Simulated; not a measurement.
# GaO4: from a guess to a relaxed structure, part 2 of 4

The task: take a trial cell of GaO4 to zero force and stress.

DFT PBE, scalar-relativistic, plane waves, PAW. The steps go on from the part before.

## 4. A loose first relaxation

input.yaml

```yaml
crystal:
  lattice:
    - [3.78013486, 0.0, 0.0]
    - [0.0, 3.78013486, 0.0]
    - [0.0, 0.0, 3.78013486]
  atoms:
    - { symbol: Ga, position: [0.0, 0.0, 0.0] }
    - { symbol: O, position: [0.0, 0.5, 0.5] }
    - { symbol: O, position: [0.5, 0.0, 0.5] }
    - { symbol: O, position: [0.5, 0.5, 0.0] }
    - { symbol: O, position: [0.5, 0.5, 0.5] }
basis:
  ecutwfc: 420
kpoints:
  mp_grid: { grid: [4, 4, 4] }
hamiltonian:
  xc: pbe
scf:
  occupations: { method: gaussian, width: 0.1 }
  lower_state_search: "off"
output:
  forces: true
  stress: true
  eigenvalues: true
relax:
  adjacent_minimum: "off"
  f_tol: 0.04
  max_steps: 70
  cell: { stress_tol: 0.4 }
```

On the command line:

```console
dft run input.yaml --threads 1 --pin off --max-ram 2560MiB --backend cpu --events-out ev --progress --plain --runs-dir out
```

What it wrote:

```text
Warning: RAYON_NUM_THREADS=1 ignored (pool sized by the plan → 1); use --threads N
Engine: dft, aarch64-unknown-linux-gnu
Pseudopotentials: kind: paw
Pseudopotential: Ga, paw, valence charge 13, recommended cutoff 420 eV (normal), Ga.paw
Pseudopotential: O, paw, valence charge 6, recommended cutoff 420 eV (normal), O.paw
Functional definition: PBE
  parameter kappa = 0.804
  parameter beta = 0.06672455060314922
  exchange = pbe_x(kappa = kappa, mu = beta*pi^2/3)
  correlation = pbe_c(beta = beta)
Crystal: 5 atoms, lattice volume = 54.016 Å³
Basis set: ecut = 420 eV, 1021 PW (Γ), exchange–correlation on 54×54×54 points (8 copies of the dense FFT grid, shifted against one another)
Bands: 24, of which v1, the nominal top of the filled ones, is band 19 counted from 1 (18 counted from 0)
Symmetry: 48 space group operations
Space group: Pm-3m (ITA 221), of the structure as read, at distance tolerance 3.8e-5 Å
k-points: 10 of 64
Non-local potential: Ga, projectors of the file, l = 0: 2, l = 1: 2, l = 2: 3, l = 3: 1
Non-local potential: O, projectors of the file, l = 0: 2, l = 1: 2, l = 2: 1
PAW form: soft (Blöchl's): semilocal exchange-correlation on the pseudo side does not see the compensation charge
PAW one-centre angular grid: Ga, 590 points (default); XC on 64 Gauss nodes
PAW one-centre angular grid: O, 110 points (default); XC on 64 Gauss nodes
Initial density: superposition of atomic densities (neutral atoms: chi_scale 0, normalization atom), corrected by the library's trained network
Initial wavefunctions: pseudopotential atomic-orbital guess
Functional: x = pbe(κ = 0.804, μ = 0.2195149727645171), c = pbe(β = 0.06672455060314922)
SCF iter   1: F=—  HF=-6038.601563 eV  |F-HF|=—  |Δ(HF+E_count)|=         —  Δρ=1.55e-2  dr2=5.10e-2  ethr=1.77e-3  ⟨swp⟩=5.2  Hψ=923  notcnv=0
preconditioner: auto → Kerker (q_TF=auto, 2.562 Å⁻¹)  [metal: Δε(μ)=0.071 eV  Ē_g=12.584 eV  σ=0.100 eV  W_gap=0.38  n_scr=18 (ndim 8)  ℏωp=30.7 eV  f_vac=0.000  D(μ)=4.91/eV (n_scr^D=56)]
SCF iter   2: F=—  HF=-6038.591968 eV  |F-HF|=—  |Δ(HF+E_count)|=   9.59e-3  Δρ=8.75e-3  dr2=2.17e-2  ethr=1.38e-4  ⟨swp⟩=1.0  Hψ=320  notcnv=0
SCF iter   3: F=—  HF=-6038.585802 eV  |F-HF|=—  |Δ(HF+E_count)|=   6.17e-3  Δρ=9.57e-4  dr2=6.73e-4  ethr=5.86e-5  ⟨swp⟩=1.0  Hψ=230  notcnv=0
SCF iter   4: F=—  HF=-6038.585674 eV  |F-HF|=—  |Δ(HF+E_count)|=   1.28e-4  Δρ=6.17e-4  dr2=2.81e-4  ethr=1.82e-6  ⟨swp⟩=2.0  Hψ=306  notcnv=0
SCF iter   5: F=—  HF=-6038.585551 eV  |F-HF|=—  |Δ(HF+E_count)|=   1.24e-4  Δρ=1.72e-4  dr2=2.74e-5  ethr=7.60e-7  ⟨swp⟩=2.0  Hψ=308  notcnv=0
SCF iter   6: F=—  HF=-6038.585800 eV  |F-HF|=—  |Δ(HF+E_count)|=   2.50e-4  Δρ=6.01e-5  dr2=1.46e-6  ethr=7.40e-8  ⟨swp⟩=2.0  Hψ=401  notcnv=0
SCF iter   7: F=—  HF=-6038.585801 eV  |F-HF|=—  |Δ(HF+E_count)|=   7.96e-7  Δρ=1.67e-5  dr2=1.30e-7  ethr=3.94e-9  ⟨swp⟩=2.9  Hψ=468  notcnv=0
SCF iter   8: F=-6038.585801 eV  HF=-6038.585801 eV  |F-HF|=1.96e-10  |Δ(HF+E_count)|=   6.30e-8  Δρ=4.11e-6  dr2=8.28e-9  ethr=2.70e-10  ⟨swp⟩=6.3  Hψ=814  notcnv=0
SCF 1 converged in 8 iterations: F = -6038.585801 eV  dr2 = 8.28e-9
relax step   1: F+E_penalty+E_count = -6038.58580099 eV  Δ(F+E_penalty+E_count) = +0.000e0 eV  max|allowed force component| = 5.448e-29 eV/Å  Δτ_max = 0.0000 Å  P = -14.360 GPa  Ω = 54.016 Å³  (8 SCF iters, dr2 threshold 1.00e-7 eV, accepted)
Crystal: 5 atoms, lattice volume = 48.502 Å³
Basis set: ecut = 420 eV, 949 PW (Γ), exchange–correlation on 54×54×54 points (8 copies of the dense FFT grid, shifted against one another)
Initial density: handed on by an earlier stage of this run
Initial wavefunctions: those handed on with the density
iter 1 solved again at ethr=4.34e-4 eV; its pass at ethr=3.10e-3 eV (dr2=1.61e-1 eV) is discarded
SCF iter   1: F=—  HF=-6039.005751 eV  |F-HF|=—  |Δ(HF+E_count)|=         —  Δρ=1.90e-2  dr2=1.60e-1  ethr=4.34e-4  ⟨swp⟩=1.1  Hψ=1266  notcnv=0
preconditioner: auto → Kerker (q_TF=auto, 2.608 Å⁻¹)  [metal: Δε(μ)=0.014 eV  Ē_g=13.429 eV  σ=0.100 eV  W_gap=0.08  n_scr=18 (ndim 8)  ℏωp=32.4 eV  f_vac=0.000  D(μ)=4.65/eV (n_scr^D=56)]
SCF iter   2: F=—  HF=-6038.981802 eV  |F-HF|=—  |Δ(HF+E_count)|=   2.39e-2  Δρ=1.08e-2  dr2=6.37e-2  ethr=4.33e-4  ⟨swp⟩=1.0  Hψ=240  notcnv=0
preconditioner: auto → Resta (q_TF=auto, 2.608 Å⁻¹)  ε∞=6.9  [insulator: Δε(μ)=0.235 eV  Ē_g=13.407 eV  σ=0.100 eV  W_gap=0.52  n_scr=18 (ndim 8)  ℏωp=32.4 eV  f_vac=0.000  D(μ)=4.92/eV (n_scr^D=80)  ε∞_Penn≈6.9]
SCF iter   3: F=—  HF=-6038.969217 eV  |F-HF|=—  |Δ(HF+E_count)|=   1.26e-2  Δρ=2.58e-3  dr2=4.33e-3  ethr=1.72e-4  ⟨swp⟩=2.3  Hψ=388  notcnv=0
SCF iter   4: F=—  HF=-6038.967042 eV  |F-HF|=—  |Δ(HF+E_count)|=   2.18e-3  Δρ=1.22e-3  dr2=4.40e-4  ethr=1.17e-5  ⟨swp⟩=2.0  Hψ=331  notcnv=0
SCF iter   5: F=—  HF=-6038.967219 eV  |F-HF|=—  |Δ(HF+E_count)|=   1.77e-4  Δρ=1.63e-4  dr2=1.54e-5  ethr=1.19e-6  ⟨swp⟩=2.0  Hψ=286  notcnv=0
SCF iter   6: F=—  HF=-6038.967217 eV  |F-HF|=—  |Δ(HF+E_count)|=   2.48e-6  Δρ=5.65e-5  dr2=6.20e-7  ethr=4.16e-8  ⟨swp⟩=2.9  Hψ=456  notcnv=0
SCF iter   7: F=-6038.967217 eV  HF=-6038.967217 eV  |F-HF|=3.25e-8  |Δ(HF+E_count)|=   3.12e-7  Δρ=1.43e-5  dr2=6.84e-8  ethr=1.35e-9  ⟨swp⟩=3.8  Hψ=797  notcnv=0
SCF 2 converged in 7 iterations: F = -6038.967217 eV  dr2 = 6.84e-8
relax step   2: F+E_penalty+E_count = -6038.96721696 eV  Δ(F+E_penalty+E_count) = -3.814e-1 eV  max|allowed force component| = 2.272e-29 eV/Å  Δτ_max = 0.0000 Å  P = -5.278 GPa  Ω = 48.502 Å³  energy of the carried Pulay correction = +3.194e-2 eV  (7 SCF iters, dr2 threshold 5.00e-7 eV, accepted)
Crystal: 5 atoms, lattice volume = 45.790 Å³
Basis set: ecut = 420 eV, 895 PW (Γ), exchange–correlation on 54×54×54 points (8 copies of the dense FFT grid, shifted against one another)
iter 1 solved again at ethr=1.16e-4 eV; its pass at ethr=3.10e-3 eV (dr2=4.31e-2 eV) is discarded
SCF iter   1: F=—  HF=-6039.033897 eV  |F-HF|=—  |Δ(HF+E_count)|=         —  Δρ=1.22e-2  dr2=4.29e-2  ethr=1.16e-4  ⟨swp⟩=1.0  Hψ=1169  notcnv=0
preconditioner: auto → Kerker (q_TF=auto, 2.633 Å⁻¹)  [metal: Δε(μ)=0.058 eV  Ē_g=13.788 eV  σ=0.100 eV  W_gap=0.32  n_scr=18 (ndim 8)  ℏωp=33.4 eV  f_vac=0.000  D(μ)=3.71/eV (n_scr^D=32)]
SCF iter   2: F=—  HF=-6039.025681 eV  |F-HF|=—  |Δ(HF+E_count)|=   8.22e-3  Δρ=6.59e-3  dr2=1.62e-2  ethr=1.16e-4  ⟨swp⟩=1.0  Hψ=240  notcnv=0
SCF iter   3: F=—  HF=-6039.021744 eV  |F-HF|=—  |Δ(HF+E_count)|=   3.94e-3  Δρ=1.62e-3  dr2=1.49e-3  ethr=4.38e-5  ⟨swp⟩=2.4  Hψ=399  notcnv=0
SCF iter   4: F=—  HF=-6039.021115 eV  |F-HF|=—  |Δ(HF+E_count)|=   6.29e-4  Δρ=8.09e-4  dr2=1.98e-4  ethr=4.02e-6  ⟨swp⟩=2.0  Hψ=312  notcnv=0
SCF iter   5: F=—  HF=-6039.021293 eV  |F-HF|=—  |Δ(HF+E_count)|=   1.78e-4  Δρ=1.23e-4  dr2=7.63e-6  ethr=5.36e-7  ⟨swp⟩=2.0  Hψ=359  notcnv=0
SCF iter   6: F=—  HF=-6039.021292 eV  |F-HF|=—  |Δ(HF+E_count)|=   8.14e-7  Δρ=5.47e-5  dr2=5.88e-7  ethr=2.06e-8  ⟨swp⟩=2.2  Hψ=433  notcnv=0
SCF iter   7: F=-6039.021292 eV  HF=-6039.021292 eV  |F-HF|=1.67e-8  |Δ(HF+E_count)|=   1.88e-7  Δρ=1.32e-5  dr2=6.98e-8  ethr=1.35e-9  ⟨swp⟩=4.0  Hψ=726  notcnv=0
SCF 3 converged in 7 iterations: F = -6039.021292 eV  dr2 = 6.98e-8
relax step   3: F+E_penalty+E_count = -6039.02129204 eV  Δ(F+E_penalty+E_count) = -5.408e-2 eV  max|allowed force component| = 5.407e-30 eV/Å  Δτ_max = 0.0000 Å  P = +1.233 GPa  Ω = 45.790 Å³  energy of the carried Pulay correction = +4.895e-2 eV  (7 SCF iters, dr2 threshold 5.00e-7 eV, accepted)
[... 11 lines left out ...]
relax step   4: F+E_penalty+E_count = -6039.01985763 eV  Δ(F+E_penalty+E_count) = +1.434e-3 eV  max|allowed force component| = 3.063e-30 eV/Å  Δτ_max = 0.0000 Å  P = -0.102 GPa  Ω = 46.280 Å³  energy of the carried Pulay correction = +4.581e-2 eV  (6 SCF iters, dr2 threshold 5.00e-7 eV, accepted)
[... 11 lines left out ...]
relax step   5: F+E_penalty+E_count = -6038.99617216 eV  Δ(F+E_penalty+E_count) = +2.369e-2 eV  max|allowed force component| = 3.951e-30 eV/Å  Δτ_max = 0.0000 Å  P = -0.921 GPa  Ω = 46.280 Å³  stress off target by 9.21e-1 GPa  SCF on the basis re-selected at this cell (its energy is not comparable with the rows above)  (6 SCF iters)
[... 12 lines left out ...]
relax step   6: F+E_penalty+E_count = -6038.99958885 eV  Δ(F+E_penalty+E_count) = -3.417e-3 eV  max|allowed force component| = 8.184e-30 eV/Å  Δτ_max = 0.0000 Å  P = +0.034 GPa  Ω = 45.939 Å³  energy of the carried Pulay correction = +2.466e-3 eV  (6 SCF iters, dr2 threshold 5.00e-7 eV, accepted)
iter 1 solved again at ethr=1.25e-8 eV; its pass at ethr=3.10e-3 eV (dr2=4.63e-6 eV) is discarded
SCF iter   1: F=—  HF=-6038.999446 eV  |F-HF|=—  |Δ(HF+E_count)|=         —  Δρ=6.38e-5  dr2=4.10e-7  ethr=1.25e-8  ⟨swp⟩=3.0  Hψ=1590  notcnv=0
preconditioner: auto → Kerker (q_TF=auto, 2.632 Å⁻¹)  [metal: Δε(μ)=0.011 eV  Ē_g=13.707 eV  σ=0.100 eV  W_gap=0.06  n_scr=18 (ndim 8)  ℏωp=33.3 eV  f_vac=0.000  D(μ)=4.46/eV (n_scr^D=56)]
SCF iter   2: F=—  HF=-6038.998469 eV  |F-HF|=—  |Δ(HF+E_count)|=   9.77e-4  Δρ=3.29e-5  dr2=1.45e-7  ethr=1.11e-9  ⟨swp⟩=2.2  Hψ=429  notcnv=0
SCF iter   3: F=—  HF=-6038.998469 eV  |F-HF|=—  |Δ(HF+E_count)|=   6.53e-9  Δρ=1.78e-5  dr2=3.67e-8  ethr=3.92e-10  ⟨swp⟩=1.0  Hψ=240  notcnv=0
iter 4 did not close the SCF: its close was put off for the readings that it lacked (scf_convergence_deferred on its scf_iter line)
SCF iter   4: F=-6038.998469 eV  HF=-6038.998469 eV  |F-HF|=1.07e-10  |Δ(HF+E_count)|=   1.29e-8  Δρ=1.74e-6  dr2=5.45e-10  ethr=9.92e-11  ⟨swp⟩=2.5  Hψ=398  notcnv=0
iter 5 did not close the SCF: its close was put off for the readings that it lacked (scf_convergence_deferred on its scf_iter line)
SCF iter   5: F=-6038.998469 eV  HF=-6038.998469 eV  |F-HF|=3.75e-10  |Δ(HF+E_count)|=  4.48e-10  Δρ=9.79e-7  dr2=3.10e-10  ethr=1.47e-12  ⟨swp⟩=2.1  Hψ=362  notcnv=0
SCF iter   6: F=-6038.998469 eV  HF=-6038.998469 eV  |F-HF|=1.55e-11  |Δ(HF+E_count)|=  9.09e-11  Δρ=5.63e-7  dr2=4.99e-11  ethr=1.00e-12  ⟨swp⟩=2.1  Hψ=720  notcnv=0
SCF 7 converged in 6 iterations: F = -6038.998469 eV  dr2 = 4.99e-11
relax step   7: F+E_penalty+E_count = -6038.99846859 eV  Δ(F+E_penalty+E_count) = +1.120e-3 eV  max|allowed force component| = 4.891e-30 eV/Å  Δτ_max = 0.0000 Å  P = -0.022 GPa  Ω = 45.939 Å³  stress off target by 2.17e-2 GPa  SCF on the basis re-selected at this cell (its energy is not comparable with the rows above)  (6 SCF iters)
basis re-selected at this cell: Δ(F+E_penalty+E_count) = +1.120e-3 eV, ΔP = -0.055 GPa vs the last step (what re-selecting the basis moved, of the pressure what is left beyond the Pulay correction that the steps carried, after the strain that the cell walked since its last selection, with what the two solves' SCF thresholds leave and, on support functions, any second-order correction that the steps lacked; it is no measure of the basis error at this ecutwfc). This SCF's stress stands 2.17e-2 GPa from its target on what of the cell is left free (relax.cell.stress_tol is 4.00e-1 GPa) and its largest allowed force component is 4.89e-30 eV/Å (relax.f_tol is 4.00e-2 eV/Å): within both
SCF converged after 6 iterations
Free energy (F): -6038.998469 eV
Harris-Foulkes:  -6038.998469 eV  (|F-HF|=1.55e-11)
Internal energy: -6038.976206 eV  (E = F + TS)
E sigma→0 (E₀):  -6038.987337 eV
Entropy (-TS):   -0.022262 eV (-4.452 meV/atom)
Fermi energy:    7.568268 eV
--- Per-component energies (eV) ---
  E_band       = -57.651876
  E_kinetic    = 797.101956
  E_local      = -2709.457451  (includes V_loc(G=0)·N_el)
  E_nonlocal   = 623.525761
  E_hartree    = 1108.191941
  E_xc         = -356.888673
  E_vxc        = -425.305570  (∫ρ·V_xc dr)
  E_paw        = -2622.017175  (= ΣΔE_a)
  E_vpaw       = -559.909421  (= ΣTr[D̂ρ^β])
  E_aug_tail   = 0.009005  (compensation charges beyond the density's cutoff)
  E_ewald      = -2879.441569
  E_smearing   = -0.022262  (= −TS)
  E_closure    = 0.000000  (closes the sum)
  Σ components = -6038.998469   (vs F -6038.998469, Δ=0.00e0)
--- Forces (eV/Å), atoms counted from 1 ---
  atom   1  Ga     0.00000000    -0.00000000    -0.00000000
  atom   2  O      0.00000000    -0.00000000    -0.00000000
  atom   3  O     -0.00000000     0.00000000    -0.00000000
  atom   4  O      0.00000000     0.00000000     0.00000000
  atom   5  O     -0.00000000     0.00000000    -0.00000000
  max |Σ_I F_I| component: 4.83e-30 eV/Å
--- Stress (GPa, compression-positive) ---
       -0.021747       0.000000       0.000000
        0.000000      -0.021747      -0.000000
        0.000000      -0.000000      -0.021747
  P = ⅓ Tr σ = -0.0217 GPa (-0.217 kbar)
--- Band table (eV; the first three rows and the last of 10) ---
  k-point 0: bands = ["-14.4450", "-8.4934", "-8.4934", "-6.6893", "-6.6893", "-6.6893", "-6.6124", "-6.6124", "-5.8073", "-0.2442", "-0.2442", "-0.2442", "5.6487", "6.0626", "6.0626", "6.0626", "6.5432", "6.5432", "6.5432", "12.4382", "12.4382", "12.4382", "17.6005", "17.6005"]
  k-point 1: bands = ["-14.1375", "-9.1758", "-8.4174", "-6.7077", "-6.7077", "-6.6885", "-6.6782", "-6.6533", "-6.2192", "-0.0349", "-0.0349", "1.6680", "4.0183", "5.7910", "5.7910", "6.2658", "6.4903", "6.4903", "8.4717", "10.6961", "12.4496", "12.4496", "14.9791", "16.7803"]
  k-point 2: bands = ["-13.7357", "-10.0131", "-8.3345", "-6.7511", "-6.7258", "-6.7258", "-6.6877", "-6.6495", "-6.3399", "0.2010", "0.2010", "2.3248", "5.3702", "5.3702", "6.0097", "6.1903", "6.5793", "6.5793", "7.1598", "10.5483", "12.4694", "12.4694", "12.7361", "16.1364"]
  k-point 9: bands = ["-11.8491", "-9.7618", "-9.7618", "-9.7618", "-6.6675", "-6.6675", "-6.5756", "-6.5756", "-6.5756", "2.5505", "2.5505", "2.5505", "5.8034", "6.2461", "6.2461", "6.2461", "6.9774", "6.9774", "7.8663", "7.8663", "7.8663", "7.9098", "16.6918", "16.6918"]
--- Relaxed structure (5 steps of the walk, 5 accepted, 2 SCFs on fresh bases) ---
  F+E_penalty+E_count = -6038.99846859 eV   max|allowed force component| = 4.891e-30 eV/Å   (the final SCF, on the basis selected at the relaxed cell)
  cell:  # Å, volume = 45.9389 Å³
    - [3.581461854824589, -3.322229154067982e-33, -1.2839532962581567e-34]
    - [-2.5679065925163156e-34, 3.581461854824589, 2.5679065925163143e-34]
    - [2.3111159332646827e-33, 2.5679065925163143e-34, 3.581461854824589]
  atoms:
    - { symbol: Ga, position: [-2.316468011006388e-33, -5.026939378723751e-34, 6.793161322598238e-36] }
    - { symbol: O, position: [1.1480442635193734e-33, 0.5, 0.5] }
    - { symbol: O, position: [0.5, -1.6303587174239117e-34, 0.5] }
    - { symbol: O, position: [0.5, 0.5, 6.793161322605966e-36] }
    - { symbol: O, position: [0.5, 0.5, 0.5] }
```

It took 5.4 s on 1 thread of Arm Neoverse V2, shared host; peak memory 0.29 GiB.

The steps of the relaxation:

```
step  E - E(step 1) (eV/cell)  largest force component (eV/Å)  pressure (GPa)  volume (Å³)
   1                   0.0000                          0.0000          -14.36        54.02
   2                  -0.3814                          0.0000           -5.28        48.50
   3                  -0.4355                          0.0000            1.23        45.79
   4                  -0.4341                          0.0000           -0.10        46.28
   5                  -0.4104                          0.0000           -0.92        46.28
   6                  -0.4138                          0.0000            0.03        45.94
   7                  -0.4127                          0.0000           -0.02        45.94
```

Step 1 is the start. Steps 5, 7 each repeat the geometry before them on a plane-wave basis chosen anew, so the energy can jump there without any move. The walk judges its steps with a correction for the finite basis (Pulay term) that this column leaves out, so accepted steps can climb here and lower ones be refused.

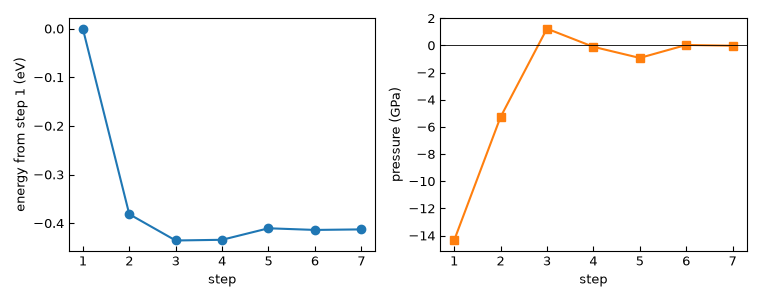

Energy and pressure along the relaxation.

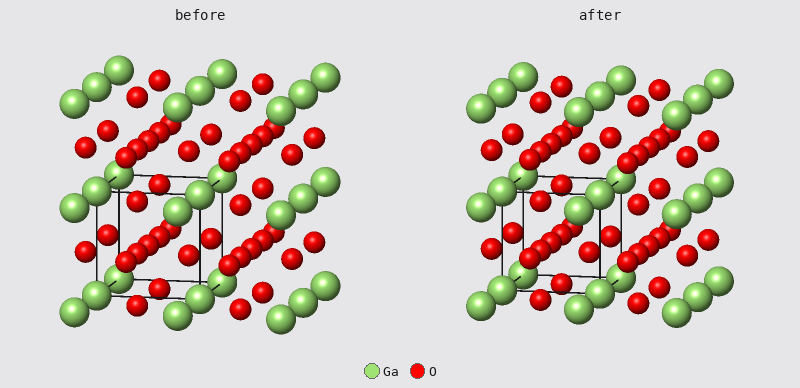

The structure before (left) and after (right) the relaxation, drawn at the same scale.

|  | before | after | change |
| --- | --- | --- | --- |
| a (Å) | 3.780 | 3.581 | -5.3 % |
| b (Å) | 3.780 | 3.581 | -5.3 % |
| c (Å) | 3.780 | 3.581 | -5.3 % |
| volume (Å³/atom) | 10.80 | 9.19 | -15.0 % |
| shortest distance (Å) | 1.890 | 1.791 | -5.3 % |
| space group (0.01 Å) | Pm-3m | Pm-3m | same |

The run keeps the 48 symmetry operations of the start, so it could not have lowered the symmetry.

[end of part 2 of 4]
